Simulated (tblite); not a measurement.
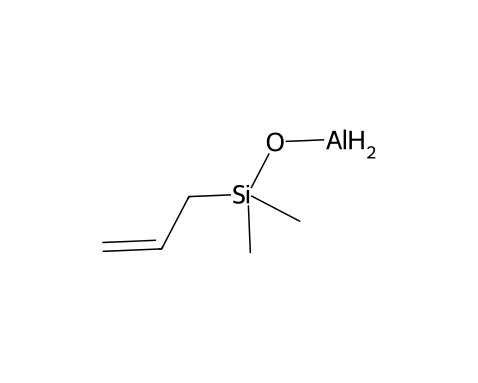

The picture comes from a calculation with tblite.

Question: Write the SMILES.

Answer: C=CC[Si](C)(C)[O][AlH2]

Question: What is the molecular formula?

Answer: C5H13AlOSi.

Question: An optimisation with GFN2-xTB gave a structure of which point group?

Answer: C1. Other conformers may differ.

Time and hardware: the GFN2-xTB harmonic vibrations run behind this (21 atoms in its input) took 1.9 s on one thread of Arm Neoverse N1, with a peak memory of 0.18 GiB. The host was shared with other jobs, which can slow a run.
